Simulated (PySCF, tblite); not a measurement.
# C₃H₄O: protonation, part 2 of 3

tblite 0.8.0 and PySCF 2.14.0. Atoms count from 0. Earlier steps stand in the parts before.

## (7) Relaxing the molecule with GFN2-xTB

This step treats C₃H₅O+, `CCC#[O+]`.

Job settings and geometry (Å):

```
{"job": {"kind": "relax", "xc": "GFN2-xTB", "basis": "xTB"}, "charge": 1, "multiplicity": 1}
C     -0.894400    -0.344600    -0.102200
C      0.278700     0.513300     0.211800
C      1.547700     0.174100    -0.061500
O      2.625100    -0.086800    -0.351300
H     -0.626100    -1.265500    -0.607800
H     -1.623400     0.204700    -0.757200
H     -1.457500    -0.623500     0.803000
H      0.184400     1.466300     0.765500
H      0.202500     1.036900    -0.674000
```

The log of the run:

```text
step      E/eV     max force
  0    -339.96688    4.402
  1    -339.88143   12.752
  2    -340.39778    2.467
  3    -340.54149    1.501
  4    -340.73023    1.126
  5    -340.77650    0.880
  6    -340.86492    0.621
  7    -340.90078    0.634
  8    -340.93825    0.702
  9    -340.96467    0.695
 10    -340.99128    0.494
 11    -341.00633    0.391
 12    -341.01485    0.360
 13    -341.02092    0.235
 14    -341.02547    0.220
 15    -341.02878    0.325
 16    -341.03210    0.364
 17    -341.03531    0.294
 18    -341.03925    0.207
 19    -341.04411    0.204
 20    -341.04847    0.247
 21    -341.05136    0.386
 22    -341.05388    0.252
 23    -341.05695    0.402
 24    -341.05997    0.163
 25    -341.06221    0.188
 26    -341.06332    0.168
 27    -341.06504    0.144
 28    -341.06687    0.177
 29    -341.06859    0.114
 30    -341.06962    0.168
 31    -341.07044    0.154
 32    -341.07127    0.098
 33    -341.07183    0.085
 34    -341.07229    0.109
 35    -341.07287    0.144
 36    -341.07362    0.122
 37    -341.07449    0.098
 38    -341.07539    0.111
 39    -341.07640    0.134
 40    -341.07799    0.210
 41    -341.08086    0.245
 42    -341.08517    0.303
 43    -341.09014    0.237
 44    -341.09385    0.129
 45    -341.09460    0.238
 46    -341.09664    0.198
 47    -341.09825    0.126
 48    -341.10077    0.079
 49    -341.10143    0.067
 50    -341.10180    0.065
 51    -341.10207    0.046
 52    -341.10237    0.038
 53    -341.10247    0.020
 54    -341.10250    0.034
 55    -341.10251    0.012
 56    -341.10253    0.010
```

The steps of the relaxation: (not every step is listed) (the energy doesn't fall at every step)

| step | energy from step 0 (eV) | largest force (eV/Å) |
| --- | --- | --- |
| 0 | 0.0000 | 4.4025 |
| 1 | 0.0854 | 12.7525 |
| 2 | -0.4309 | 2.4668 |
| 3 | -0.5746 | 1.5012 |
| 4 | -0.7634 | 1.1257 |
| 5 | -0.8096 | 0.8798 |
| 6 | -0.8980 | 0.6213 |
| 7 | -0.9339 | 0.6345 |
| 8 | -0.9714 | 0.7018 |
| 12 | -1.0480 | 0.3602 |
| 16 | -1.0652 | 0.3637 |
| 20 | -1.0816 | 0.2465 |
| 24 | -1.0931 | 0.1630 |
| 28 | -1.1000 | 0.1772 |
| 32 | -1.1044 | 0.0976 |
| 36 | -1.1067 | 0.1215 |
| 40 | -1.1111 | 0.2096 |
| 44 | -1.1270 | 0.1290 |
| 48 | -1.1339 | 0.0788 |
| 51 | -1.1352 | 0.0457 |
| 52 | -1.1355 | 0.0377 |
| 53 | -1.1356 | 0.0199 |
| 54 | -1.1356 | 0.0344 |
| 55 | -1.1356 | 0.0116 |
| 56 | -1.1356 | 0.0095 |

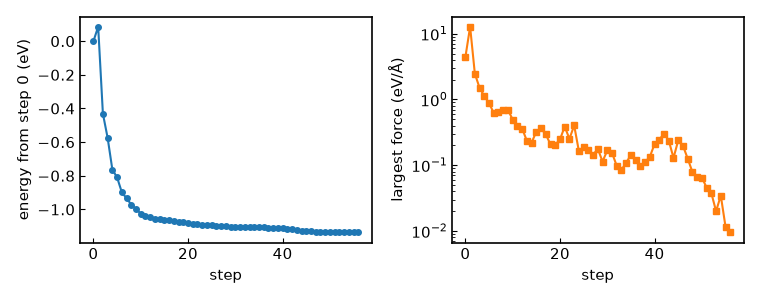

Energy and force, step by step.

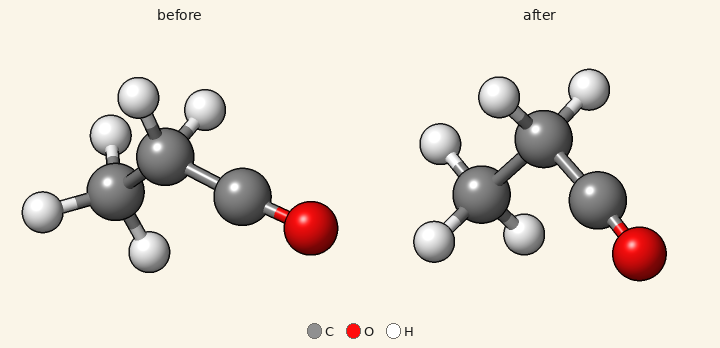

The geometry before (left) and after (right).

Distances of close pairs at the start and the end, largest changes first:

```
 bond  before (Å)  after (Å)  change (Å)
C1–H8       1.032      1.101      +0.069
C0–C1       1.487      1.555      +0.068
C1–C2       1.342      1.381      +0.039
C0–H5       1.123      1.087      -0.037
C2–O3       1.146      1.116      -0.030
C0–H6       1.102      1.086      -0.016
C1–H7       1.106      1.101      -0.005
C0–H4       1.084      1.086      +0.002
```

The final coordinates are the input of the step that follows.

## (8) Vibrational analysis with GFN2-xTB

Job settings and geometry (Å):

```
{"job": {"kind": "ir", "xc": "GFN2-xTB", "basis": "xTB"}, "charge": 1, "multiplicity": 1}
C     -0.855434    -0.355969    -0.121211
C      0.251457     0.736350    -0.121409
C      1.490105     0.148169     0.041127
O      2.456619    -0.393146     0.175209
H     -0.716597    -1.059839    -0.936845
H     -1.812055     0.142224    -0.254640
H     -0.874822    -0.897371     0.820151
H      0.070910     1.456173     0.691787
H      0.226842     1.298138    -1.067892
```

The log of the run:

```text
mode    cm-1     km/mol
  1     150.8      1.35
  2     162.0      0.14
  3     408.8      0.42
  4     581.5      7.13
  5     759.0     51.21
  6     925.0      7.64
  7     985.6      5.04
  8    1011.9     46.39
  9    1049.3     20.44
 10    1111.4      0.01
 11    1204.0     49.60
 12    1291.5    111.57
 13    1392.1     13.13
 14    1446.5     31.95
 15    1449.9     20.51
 16    2332.0    935.08
 17    2871.6     66.66
 18    2893.1     53.88
 19    3067.0      8.20
 20    3074.6      0.16
 21    3077.9      0.35
ZPE 186.890  H(298)-E 202.196  G(298)-E 115.733 kJ/mol  S 290.00 J/(mol K)
```

Which atoms move in the most intense modes:

| cm⁻¹ | km/mol | atoms |
| --- | --- | --- |
| 759 | 51.2 | H8 25 %, H7 25 %, C1 18 %, C2 10 % |
| 1012 | 46.4 | C1 30 %, C0 24 %, H5 18 %, H6 12 % |
| 1204 | 49.6 | C1 33 %, H7 24 %, H8 24 % |
| 1292 | 111.6 | H7 37 %, H8 37 %, C1 23 % |
| 1446 | 31.9 | H5 50 %, H6 26 %, H4 18 % |
| 2332 | 935.1 | C2 64 %, O3 34 % |
| 2872 | 66.7 | H8 46 %, H7 46 % |
| 2893 | 53.9 | H7 48 %, H8 48 % |

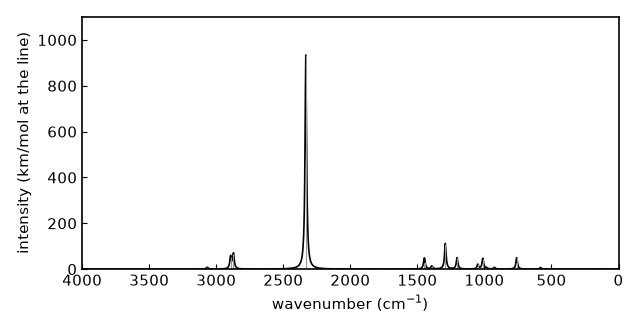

The infrared spectrum from these modes, unscaled. Lines are broadened to a width of 14 cm⁻¹ (Lorentzian).

## (9) Relaxing the molecule at PBE0-D3(BJ)/def2-SVP

This step treats C₃H₅O+, `CCC#[O+]`.

The job, as its differences from that of step 8:

```diff
@@ -1,2 +1,2 @@
-{"job": {"kind": "ir", "xc": "GFN2-xTB", "basis": "xTB"}, "charge": 1, "multiplicity": 1}
+{"job": {"xc": "PBE0", "basis": "def2-SVP", "d3": "d3bj", "grid": 1, "kind": "geom"}, "charge": 1, "multiplicity": 1}
 C     -0.855434    -0.355969    -0.121211
```

The log of the run:

```text
step   0  E = -191.87969062  max force = 0.037567
step   1  E = -191.88226736  max force = 0.003386
step   2  E = -191.88232055  max force = 0.000536
step   3  E = -191.88232375  max force = 0.000181
optimisation converged
```

It took 5.6 s on 1 thread of Arm Neoverse V2, shared host.

Along the way:

```
step  energy from step 0 (eV)  largest force component (eV/Å)
   0                   0.0000                          1.9318
   1                  -0.0701                          0.1741
   2                  -0.0716                          0.0276
   3                  -0.0717                          0.0093
```

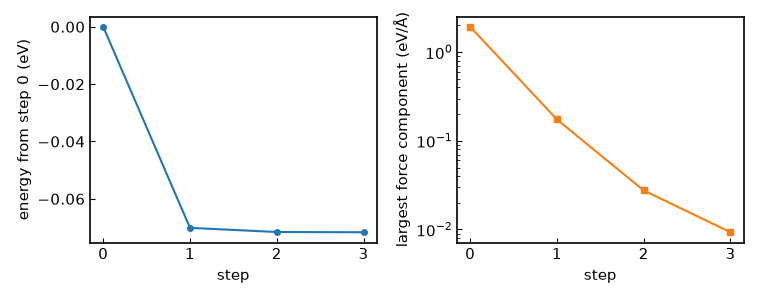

Energy and largest force along the relaxation.

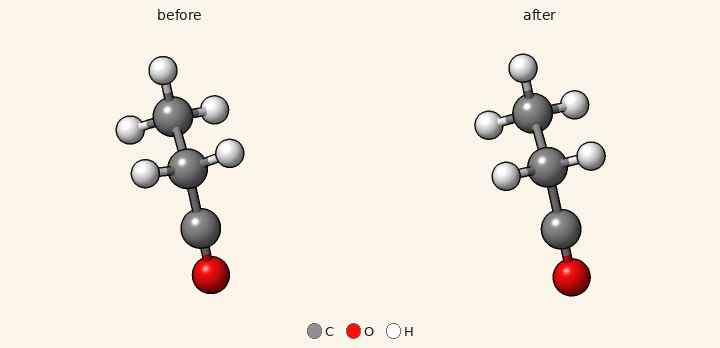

Before and after, at one scale.

Distances of close pairs at the start and the end, largest changes first:

| bond | before (Å) | after (Å) | change (Å) |
| --- | --- | --- | --- |
| C1–C2 | 1.381 | 1.426 | +0.045 |
| C0–C1 | 1.555 | 1.543 | -0.012 |
| C0–H6 | 1.086 | 1.098 | +0.011 |
| C0–H5 | 1.087 | 1.098 | +0.011 |
| C0–H4 | 1.086 | 1.097 | +0.011 |
| C1–H7 | 1.101 | 1.109 | +0.008 |
| C1–H8 | 1.101 | 1.109 | +0.008 |
| C2–O3 | 1.116 | 1.117 | +0.002 |

The final coordinates are the input of the step that follows.

```
                         at the end point                 value
  point group (found at 0.08 Å tolerance)                    Cs
rotational constants (GHz, main isotopes)  27.840, 4.575, 4.138
```

## (10) Harmonic vibrations (C₃H₅O+, CCC#[O+]): PBE0-D3(BJ)/def2-SVP

Job settings and geometry (Å):

```
{"job": {"xc": "PBE0", "basis": "def2-SVP", "d3": "d3bj", "grid": 2, "kind": "hessian"}, "charge": 1, "multiplicity": 1}
C     -0.904737    -0.341034    -0.128501
C      0.238069     0.695670    -0.119010
C      1.525740     0.106725     0.051070
O      2.524495    -0.376150     0.185080
H     -0.795568    -1.047930    -0.960890
H     -1.837862     0.221532    -0.264725
H     -0.958054    -0.885342     0.823025
H      0.145744     1.433096     0.704573
H      0.306082     1.273006    -1.063770
```

The log of the run:

```text
coarse grid: 7448 points
cycle   1  E = -191.7380877551  dE =  8.019e-01  |g| = 6.892e-01  |ddm| = 3.040e+00
cycle   2  E = -191.3108205244  dE =  4.273e-01  |g| = 1.672e+00  |ddm| = 1.523e+00
cycle   3  E = -191.8420446345  dE = -5.312e-01  |g| = 1.400e-01  |ddm| = 9.942e-01
cycle   4  E = -191.8467704101  dE = -4.726e-03  |g| = 4.664e-02  |ddm| = 1.763e-01
cycle   5  E = -191.8472670032  dE = -4.966e-04  |g| = 9.092e-03  |ddm| = 4.225e-02
cycle   6  E = -191.8472856214  dE = -1.862e-05  |g| = 1.830e-03  |ddm| = 8.805e-03
cycle   7  E = -191.8472864185  dE = -7.972e-07  |g| = 3.259e-04  |ddm| = 1.725e-03
final grid: 71696 points
cycle   8  E = -191.8822787486  dE =  4.747e-06  |g| = 1.241e-02  |ddm| = 2.182e-02
cycle   9  E = -191.8821645978  dE =  1.142e-04  |g| = 2.742e-02  |ddm| = 2.355e-02
cycle  10  E = -191.8823089881  dE = -1.444e-04  |g| = 1.796e-03  |ddm| = 1.634e-02
cycle  11  E = -191.8823097553  dE = -7.673e-07  |g| = 1.252e-04  |ddm| = 1.500e-03
cycle  12  E = -191.8823097595  dE = -4.155e-09  |g| = 3.957e-05  |ddm| = 1.913e-04
cycle  13  E = -191.8823097599  dE = -3.967e-10  |g| = 1.191e-05  |ddm| = 5.101e-05
cycle  14  E = -191.8823097599  dE = -2.899e-11  |g| = 3.102e-06  |ddm| = 1.191e-05
converged SCF energy = -191.8823097599

mode    cm-1
  1     187.1
  2     195.5
  3     417.1
  4     603.9
  5     769.0
  6     861.0
  7     990.2
  8    1066.9
  9    1074.9
 10    1235.0
 11    1270.4
 12    1366.6
 13    1395.4
 14    1460.1
 15    1466.0
 16    2414.7
 17    3030.4
 18    3087.9
 19    3092.5
 20    3208.7
 21    3214.8
ZPE 193.842  H(298)-E 208.745  G(298)-E 123.240 kJ/mol  S 286.78 J/(mol K)
```

Wall time 52 s (1 thread of Arm Neoverse V2, shared host); peak memory 1.2 GiB.

Zero-point energy 193.84 kJ/mol (xTB gave 186.89).

## (11) Single point (C3H5O+, CCC#[O+]): wB97X-D3(BJ)/def2-TZVP

Geometry: PBE0-D3(BJ)/def2-SVP.

The job, as its differences from that of step 10:

```diff
@@ -1,2 +1,2 @@
-{"job": {"xc": "PBE0", "basis": "def2-SVP", "d3": "d3bj", "grid": 2, "kind": "hessian"}, "charge": 1, "multiplicity": 1}
+{"job": {"kind": "sp", "xc": "wB97X", "basis": "def2-TZVP", "d3": "d3bj", "grid": 2}, "charge": 1, "multiplicity": 1}
 C     -0.904737    -0.341034    -0.128501
```

The log of the run:

```text
coarse grid: 7448 points
cycle   1  E = -192.2540480367  dE =  9.779e-01  |g| = 7.681e-01  |ddm| = 2.184e+00
cycle   2  E = -192.1285923481  dE =  1.255e-01  |g| = 1.247e+00  |ddm| = 9.247e-01
cycle   3  E = -192.3952168326  dE = -2.666e-01  |g| = 9.044e-02  |ddm| = 5.143e-01
cycle   4  E = -192.3966582719  dE = -1.441e-03  |g| = 2.440e-02  |ddm| = 8.892e-02
cycle   5  E = -192.3967798343  dE = -1.216e-04  |g| = 4.216e-03  |ddm| = 3.789e-02
cycle   6  E = -192.3967841998  dE = -4.365e-06  |g| = 1.624e-03  |ddm| = 7.206e-03
final grid: 71696 points
cycle   7  E = -192.3908869182  dE = -2.984e-05  |g| = 6.471e-03  |ddm| = 3.672e-02
cycle   8  E = -192.3908806710  dE =  6.247e-06  |g| = 9.116e-03  |ddm| = 6.060e-03
cycle   9  E = -192.3908942898  dE = -1.362e-05  |g| = 6.866e-04  |ddm| = 3.681e-03
cycle  10  E = -192.3908943849  dE = -9.509e-08  |g| = 2.044e-04  |ddm| = 4.766e-04
cycle  11  E = -192.3908943949  dE = -9.964e-09  |g| = 2.922e-05  |ddm| = 1.794e-04
converged SCF energy = -192.3908943949
```

It took 3.5 s on 1 thread of Arm Neoverse V2, shared host; peak memory 0.58 GiB.

## (12) Single point (C3H4O): wB97X-D3(BJ)/def2-TZVP in N,N-dimethylformamide

Geometry: PBE0-D3(BJ)/def2-SVP.

Job settings and geometry (Å):

```
{"job": {"kind": "sp", "xc": "wB97X", "basis": "def2-TZVP", "d3": "d3bj", "grid": 2, "solvent": "N,N-dimethylformamide"}, "charge": 0, "multiplicity": 1}
C     -0.910601    -0.338504    -0.096897
C      0.289437     0.504615     0.234854
C      1.530261     0.181745    -0.064738
O      2.627575    -0.101430    -0.330711
H     -0.622883    -1.261621    -0.619176
H     -1.612419     0.206384    -0.748413
H     -1.457903    -0.629377     0.814008
H      0.172993     1.457239     0.760480
```

The log of the run:

```text
final grid: 66320 points
cycle   1  E = -192.0598628455  dE = -3.637e-04  |g| = 2.299e-02  |ddm| = 7.971e-02
cycle   2  E = -192.0598478157  dE =  1.503e-05  |g| = 2.777e-02  |ddm| = 3.617e-02
cycle   3  E = -192.0599787942  dE = -1.310e-04  |g| = 2.836e-03  |ddm| = 1.353e-02
cycle   4  E = -192.0599833084  dE = -4.514e-06  |g| = 5.354e-04  |ddm| = 1.065e-02
cycle   5  E = -192.0599834429  dE = -1.345e-07  |g| = 1.483e-04  |ddm| = 1.881e-03
cycle   6  E = -192.0599834539  dE = -1.092e-08  |g| = 6.967e-05  |ddm| = 4.556e-04
cycle   7  E = -192.0599834557  dE = -1.846e-09  |g| = 1.827e-05  |ddm| = 1.789e-04
converged SCF energy = -192.0599834557
```

Wall time 2.8 s (1 thread of Arm Neoverse V2, shared host); peak memory 0.6 GiB.

## (13) Single point (C₃H₅O+, CCC#[O+]): wB97X-D3(BJ)/def2-TZVP in N,N-dimethylformamide

Geometry: PBE0-D3(BJ)/def2-SVP.

Job settings and geometry (Å):

```
{"job": {"kind": "sp", "xc": "wB97X", "basis": "def2-TZVP", "d3": "d3bj", "grid": 2, "solvent": "N,N-dimethylformamide"}, "charge": 1, "multiplicity": 1}
C     -0.904737    -0.341034    -0.128501
C      0.238069     0.695670    -0.119010
C      1.525740     0.106725     0.051070
O      2.524495    -0.376150     0.185080
H     -0.795568    -1.047930    -0.960890
H     -1.837862     0.221532    -0.264725
H     -0.958054    -0.885342     0.823025
H      0.145744     1.433096     0.704573
H      0.306082     1.273006    -1.063770
```

The log of the run:

```text
final grid: 71696 points
cycle   1  E = -192.4920285879  dE = -8.308e-04  |g| = 4.388e-02  |ddm| = 1.635e-01
cycle   2  E = -192.4917886726  dE =  2.399e-04  |g| = 6.045e-02  |ddm| = 6.108e-02
cycle   3  E = -192.4923930916  dE = -6.044e-04  |g| = 3.072e-03  |ddm| = 2.406e-02
cycle   4  E = -192.4923968203  dE = -3.729e-06  |g| = 1.106e-03  |ddm| = 8.966e-03
cycle   5  E = -192.4923973912  dE = -5.710e-07  |g| = 2.289e-04  |ddm| = 3.422e-03
cycle   6  E = -192.4923974152  dE = -2.399e-08  |g| = 8.118e-05  |ddm| = 4.588e-04
cycle   7  E = -192.4923974188  dE = -3.618e-09  |g| = 1.999e-05  |ddm| = 1.900e-04
converged SCF energy = -192.4923974188
```

Wall time 3.4 s (1 thread of Arm Neoverse V2, shared host); peak memory 0.62 GiB.

(Continued in part 3 of 3.)
